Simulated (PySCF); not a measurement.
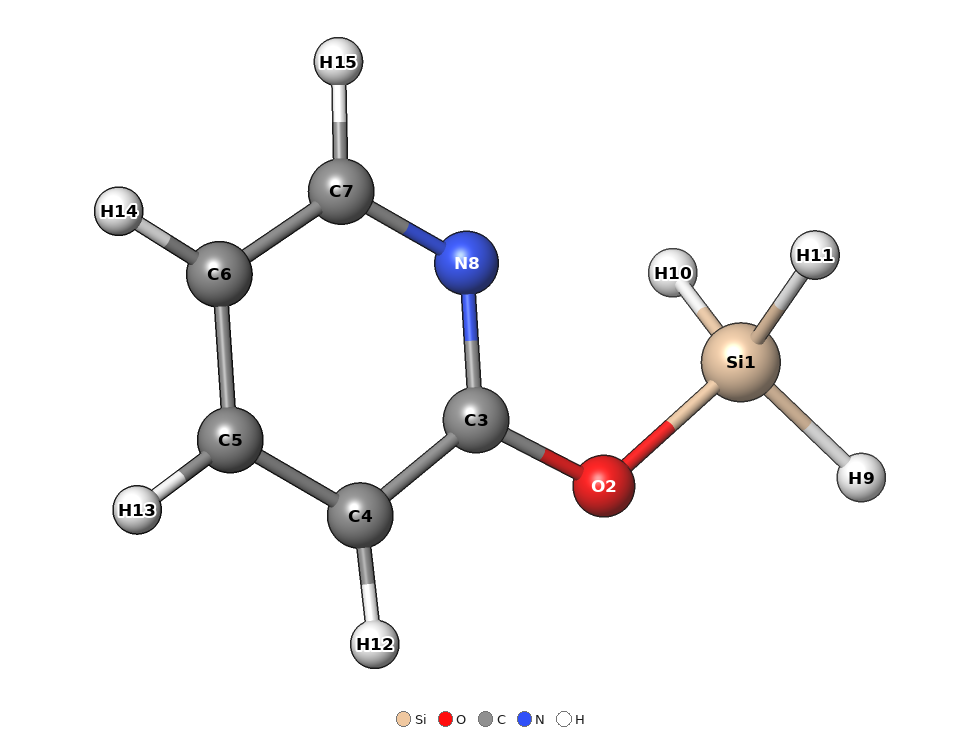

The geometry was computed by an optimisation with PBE0-D3(BJ)/def2-SVP. No frequency run is at hand to confirm it as a minimum. Method: B3LYP/pcJ-1 indirect spin-spin coupling, non-relativistic, gas phase (PySCF 2.14.0). Isotopes: 13C, 1H, 15N, 17O, 29Si.

Give the spin–spin coupling constants of these pairs, with the number of bonds between them: Si1/H11, Si1/C3, C6/N8, N8/H15, C5/N8.

```tsv
pair	bonds apart	J (Hz)
Si1, H11	1	−256.2
Si1, C3	2	2.5
C6, N8	2	3.0
N8, H15	2	−11.4
C5, N8	3	−2.1
```

Cost: the B3LYP/pcJ-1 indirect spin-spin coupling run behind this (15 atoms in its input) took 64 s of wall time on one thread (processor not recorded).
